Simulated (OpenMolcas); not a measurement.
## Excited-state calculation, with input and output: C3H7B (part 1 of 3)

System: C3H7B, SMILES C=CBC.
Method: MC-PDFT (ftrevPBE)/ANO-RCC-VDZ, DKH2 (OpenMolcas 26.06).

The geometry comes from this level: PBE0-D4/def2-TZVP.

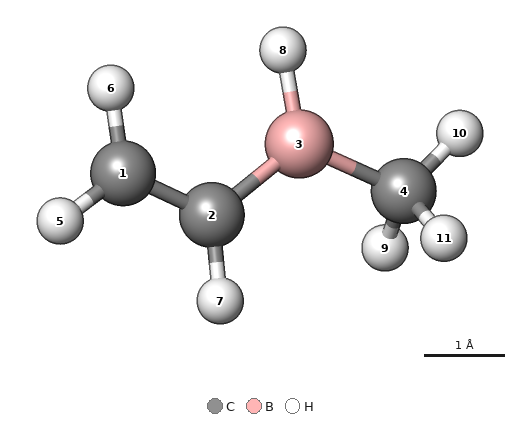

Fig. 1: The structure (ball-and-stick view, seen at a tilt; atoms are numbered from 1 in the order of the input). Bond lengths as drawn: B–C 1.54 to 1.56 Å, B–H 1.20 Å, C–C 1.34 Å and C–H 1.09 to 1.10 Å.

Results in brief

```csv
quantity,value
outcome,converged
total energy,−143.414028 hartree
basis functions,50
hardware,"1 thread of Intel Xeon @ 2.50GHz (Skylake/Cascade Lake), 176 GiB of memory available, shared host"
wall time,19 s
peak memory,0.41 GiB
```

The input
```
&GATEWAY
  Coord
  coord.xyz
  Basis
  ANO-RCC-VDZ
  Group
  NoSym

&SEWARD
  GridInput
  Grid=UltraFine
  End of Grid

&RASSCF
  FileOrb
  $CurrDir/step2.RasOrb
  Spin
  1
  Nactel
  2 0 0
  Inactive
  14
  Ras2
  2
  CIRoot
  3 3 1
  OrbListing
  NoCore
  XMSI

&MCPDFT
  KSDFT
  FT:revPBE
  MSPDFT
```

File coord.xyz
```
11

C     -1.811200     0.396800     0.970100
C     -0.942800    -0.124700     0.097600
B      0.556800     0.239600     0.148600
C      1.587000    -0.368900    -0.853000
H     -2.871700     0.158400     0.964800
H     -1.475800     1.092700     1.734300
H     -1.331100    -0.818800    -0.648500
H      0.894500     1.017600     1.001800
H      1.279900    -0.144300    -1.882900
H      2.618100    -0.040700    -0.722200
H      1.561700    -1.464800    -0.790200
```

Run as:
```bash
export MOLCAS_MEM=1860
pymolcas step8.input > step8.log
```

The program's output
```
--- Start Module: gateway ---

                                              &GATEWAY

                       available to each process: 1.9 GB of memory, 1 thread

++    Symmetry information:
      ---------------------

                    Character Table for C1

                             E
                    a        1  x, y, xy, Rz, z, xz, Ry, yz, Rx, I
--

++    Basis set information:
      ----------------------

      Basis set label: C.ANO-RCC...3S2P.

      Electronic valence basis set:
      ------------------
      Associated Effective Charge   6.000000 au
      Associated Actual Charge      6.000000 au
      Nuclear Model: Point charge

      Shell  nPrim  nBasis  Cartesian Spherical Contaminant
         s      14       3        X
         p       9       2        X

      Basis set label: B.ANO-RCC...3S2P.

      Electronic valence basis set:
      ------------------
      Associated Effective Charge   5.000000 au
      Associated Actual Charge      5.000000 au
      Nuclear Model: Point charge

      Shell  nPrim  nBasis  Cartesian Spherical Contaminant
         s      14       3        X
         p       9       2        X

      Basis set label: C.ANO-RCC...3S2P.

      Electronic valence basis set:
      ------------------
      Associated Effective Charge   6.000000 au
      Associated Actual Charge      6.000000 au
      Nuclear Model: Point charge

      Shell  nPrim  nBasis  Cartesian Spherical Contaminant
         s      14       3        X
         p       9       2        X

      Basis set label: H.ANO-RCC...2S.

      Electronic valence basis set:
      ------------------
      Associated Effective Charge   1.000000 au
      Associated Actual Charge      1.000000 au
      Nuclear Model: Point charge

      Shell  nPrim  nBasis  Cartesian Spherical Contaminant
         s       8       2        X
--

++    Molecular structure info:
      -------------------------

                    ************************************************
                    **** Cartesian Coordinates / bohr, angstrom ****
                    ************************************************

     Center  Label                x              y              z                     x              y              z
        1      C1              -3.422672       0.749843       1.833223             -1.811200       0.396800       0.970100
        2      C2              -1.781634      -0.235649       0.184437             -0.942800      -0.124700       0.097600
        3      B3               1.052200       0.452778       0.280813              0.556800       0.239600       0.148600
        4      C4               2.998995      -0.697120      -1.611936              1.587000      -0.368900      -0.853000
        5      H5              -5.426727       0.299333       1.823208             -2.871700       0.158400       0.964800
        6      H6              -2.788858       2.064904       3.277352             -1.475800       1.092700       1.734300
        7      H7              -2.515414      -1.547308      -1.225487             -1.331100      -0.818800      -0.648500
        8      H8               1.690360       1.922985       1.893128              0.894500       1.017600       1.001800
        9      H9               2.418660      -0.272687      -3.558165              1.279900      -0.144300      -1.882900
       10      H10              4.947492      -0.076912      -1.364760              2.618100      -0.040700      -0.722200
       11      H11              2.951185      -2.768071      -1.493262              1.561700      -1.464800      -0.790200

                    ***************************************
                    *    InterNuclear Distances / bohr    *
                    ***************************************

               1 C1            2 C2            3 B3            4 C4            5 H5            6 H6
    1 C1       0.000000
    2 C2       2.526400        0.000000
    3 B3       4.745809        2.917847        0.000000
    4 C4       7.429713        5.127800        2.948692        0.000000
    5 H5       2.054092        4.032180        6.661757        9.153465        0.000000
    6 H6       2.053439        3.984114        5.131463        8.064314        3.491436        0.000000
    7 H7       3.931378        2.060769        4.358573        5.592931        4.602213        5.779135
    8 H8       5.246232        4.431034        2.273393        4.567598        7.300278        4.690374
    9 H9       8.014600        5.625915        4.138994        2.074786        9.530817        8.905441
   10 H10      8.998348        6.906978        4.261665        2.059707       10.859517        9.272955
   11 H11      8.004204        5.623825        4.138521        2.074899        9.518263        8.891822

               7 H7            8 H8            9 H9           10 H10          11 H11
    7 H7       0.000000
    8 H8       6.281499        0.000000
    9 H9       5.604564        5.921824        0.000000
   10 H10      7.607656        5.022184        3.353259        0.000000
   11 H11      5.607645        5.921429        3.282430        3.353221        0.000000

                    *******************************************
                    *    InterNuclear Distances / angstrom    *
                    *******************************************

               1 C1            2 C2            3 B3            4 C4            5 H5            6 H6
    1 C1       0.000000
    2 C2       1.336913        0.000000
    3 B3       2.511374        1.544058        0.000000
    4 C4       3.931635        2.713515        1.560380        0.000000
    5 H5       1.086979        2.133738        3.525250        4.843805        0.000000
    6 H6       1.086633        2.108302        2.715453        4.267451        1.847589        0.000000
    7 H7       2.080395        1.090512        2.306457        2.959652        2.435386        3.058187
    8 H8       2.776186        2.344802        1.203028        2.417069        3.863141        2.482039
    9 H9       4.241143        2.977106        2.190261        1.097930        5.043491        4.712556
   10 H10      4.761721        3.655015        2.255176        1.089950        5.746609        4.907036
   11 H11      4.235642        2.976000        2.190011        1.097989        5.036848        4.705349

               7 H7            8 H8            9 H9           10 H10          11 H11
    7 H7       0.000000
    8 H8       3.324026        0.000000
    9 H9       2.965808        3.133694        0.000000
   10 H10      4.025798        2.657625        1.774468        0.000000
   11 H11      2.967438        3.133485        1.736987        1.774448        0.000000

                    **************************************
                    *    Valence Bond Angles / degree    *
                    **************************************
                          Atom centers                 Phi
                      2 C2       1 C1       5 H5       123.02
                      2 C2       1 C1       6 H6       120.55
                      5 H5       1 C1       6 H6       116.43
                      1 C1       2 C2       3 B3       121.15
                      1 C1       2 C2       7 H7       117.61
                      3 B3       2 C2       7 H7       121.24
                      2 C2       3 B3       4 C4       121.87
                      2 C2       3 B3       8 H8       116.66
                      4 C4       3 B3       8 H8       121.47
                      3 B3       4 C4       9 H9       109.74
                      3 B3       4 C4      10 H10      115.48
                      3 B3       4 C4      11 H11      109.71
                      9 H9       4 C4      10 H10      108.40
                      9 H9       4 C4      11 H11      104.56
                     10 H10      4 C4      11 H11      108.39

           ***************************************************************
           *              Valence Dihedral Angles / degree               *
           ***************************************************************
                    Atom centers                       Phi1     Phi2     Theta
           5 H5       1 C1       2 C2       7 H7        123.02   117.61     0.07
           6 H6       1 C1       2 C2       7 H7        120.55   117.61   179.94
           3 B3       2 C2       1 C1       5 H5        121.15   123.02  -179.72
           3 B3       2 C2       1 C1       6 H6        121.15   120.55     0.15
           1 C1       2 C2       3 B3       4 C4        121.15   121.87   179.44
           1 C1       2 C2       3 B3       8 H8        121.15   116.66    -0.51
           7 H7       2 C2       3 B3       8 H8        121.24   116.66   179.71
           4 C4       3 B3       2 C2       7 H7        121.87   121.24    -0.34
           2 C2       3 B3       4 C4       9 H9        121.87   109.74    57.23
           2 C2       3 B3       4 C4      10 H10       121.87   115.48  -179.93
           2 C2       3 B3       4 C4      11 H11       121.87   109.71   -57.12
           8 H8       3 B3       4 C4       9 H9        121.47   109.74  -122.83
           8 H8       3 B3       4 C4      10 H10       121.47   115.48     0.01
           8 H8       3 B3       4 C4      11 H11       121.47   109.71   122.83
--

            Nuclear Potential Energy             98.72225059 au

--- Stop Module: gateway /rc=_RC_ALL_IS_WELL_ ---

--- Start Module: seward ---

                                              &SEWARD

                       available to each process: 1.9 GB of memory, 1 thread

               SEWARD will generate:
                  Multipole Moment integrals up to order  2
                  Kinetic Energy integrals
                  Nuclear Attraction integrals (point charge)
                  One-Electron Hamiltonian integrals
                  Velocity integrals
                  Relativistic Douglas-Kroll-Hess integrals:
                    - Parametrization         : EXP
                    - DKH order of Hamiltonian: 2
                    - DKH order of Properties : 0
                         - multipole moment operators
                         - electric potential operators
                         - contact operators
                  Orbital angular momentum around ( -0.2514   0.0446   0.1352 )
                  Velocity quadrupole around ( -0.2514   0.0446   0.1352 )
                  Atomic mean-field integrals
                  Two-Electron Repulsion integrals

                   Integrals are discarded if absolute value <: 1.00E-14
                   Integral cutoff threshold is set to       <: 1.00E-16

            Nuclear Potential Energy             98.72225059 au

      Basis set specifications :
      Symmetry species         a
      Basis functions           50

--- Stop Module: seward /rc=_RC_ALL_IS_WELL_ ---
--- Module seward spent 4 seconds ---

--- Start Module: rasscf ---

                                              &RASSCF

                       available to each process: 1.9 GB of memory, 1 thread

      Header of the ONEINT file:
      --------------------------

      OrdInt status: non-squared

      Cartesian coordinates in angstrom:
      -----------------------------------------------------
      No.  Label        X            Y            Z
      -----------------------------------------------------
       1   C1        -1.81120000   0.39680000   0.97010000
       2   C2        -0.94280000  -0.12470000   0.09760000
       3   B3         0.55680000   0.23960000   0.14860000
       4   C4         1.58700000  -0.36890000  -0.85300000
       5   H5        -2.87170000   0.15840000   0.96480000
       6   H6        -1.47580000   1.09270000   1.73430000
       7   H7        -1.33110000  -0.81880000  -0.64850000
       8   H8         0.89450000   1.01760000   1.00180000
       9   H9         1.27990000  -0.14430000  -1.88290000
      10   H10        2.61810000  -0.04070000  -0.72220000
      11   H11        1.56170000  -1.46480000  -0.79020000
      -----------------------------------------------------
      Nuclear repulsion energy =   98.72225059

++    Wave function specifications:
      -----------------------------

      Number of closed shell electrons          28
      Number of electrons in active shells       2
      Max number of holes in RAS1 space          0
      Max nr of electrons in RAS3 space          0
      Number of inactive orbitals               14
      Number of active orbitals                  2
      Number of secondary orbitals              34
      Spin quantum number                      0.0
      State symmetry                             1
--

++    Orbital specifications:
      -----------------------

      Symmetry species                           1
                                                 a
      Frozen orbitals                            0
      Inactive orbitals                         14
      Active orbitals                            2
      RAS1 orbitals                              0
      RAS2 orbitals                              2
      RAS3 orbitals                              0
      Secondary orbitals                        34
      Deleted orbitals                           0
      Number of basis functions                 50
--

++    CI expansion specifications:
      ----------------------------

      Number of CSFs                             3
      Number of spin combinations                3
      Number of determinants                     4
      Number of root(s) required                 3
      Root chosen for geometry opt.              3
      CI roots used                              1     2     3
      weights                                0.333 0.333 0.333
      highest root included in the CI            3
      max. size of the explicit Hamiltonian      3
--

++    Optimization specifications:
      ----------------------------

      RASSCF algorithm: Conventional
      Maximum number of macro iterations       200
      Maximum number of SX iterations          100
      Threshold for RASSCF energy            1.000E-08
      Threshold for max MO rotation          1.000E-01
      Threshold for max BLB element          1.000E-04
      Level shift parameter                  5.000E-01
      Make Quasi-Newton update
--

      The MO-coefficients are taken from the file:
      step2.RasOrb
      Title: RASSCF average (pseudo-natural) orbitals

      Total molecular charge    0.00

      ************************************************************************************************************************
      *                                            Wave function control section                                             *
      ************************************************************************************************************************

                                         RASSCF iterations: Energy and convergence statistics
                                         ----------------------------------------------------

          iter iter root      energy       change     param      element    value   shift minimum  type update hh:mm:ss
 Nr of preliminary CI iterations:   1
        1   1    3    0  -142.10699754    0.00E+00  -7.85E-06   10  16 1 -5.81E-06   0.28   0.00    SX    NO    0:00:00
        2   1    3    0  -142.10699754   -4.49E-10   6.64E-06   10  16 1 -4.91E-06   0.28   0.00    SX    NO    0:00:00
        3   1    3    0  -142.10699754   -2.59E-10   5.64E-06   10  16 1 -4.17E-06   0.28   0.00    SX    NO    0:00:00
        4   1    3    0  -142.10699754   -1.76E-10   4.81E-06   10  16 1 -3.55E-06   0.28   0.00    SX    NO    0:00:00
      Convergence after  4 iterations
        5   1    3    0  -142.10699754   -1.27E-10   4.81E-06   10  16 1 -3.04E-06   0.28   0.00    SX    NO    0:00:00

 =======================================================================

           Do_Rotate.txt is found in scratch directory.
           Following properties are for XMS intermediate states.

 =======================================================================
```
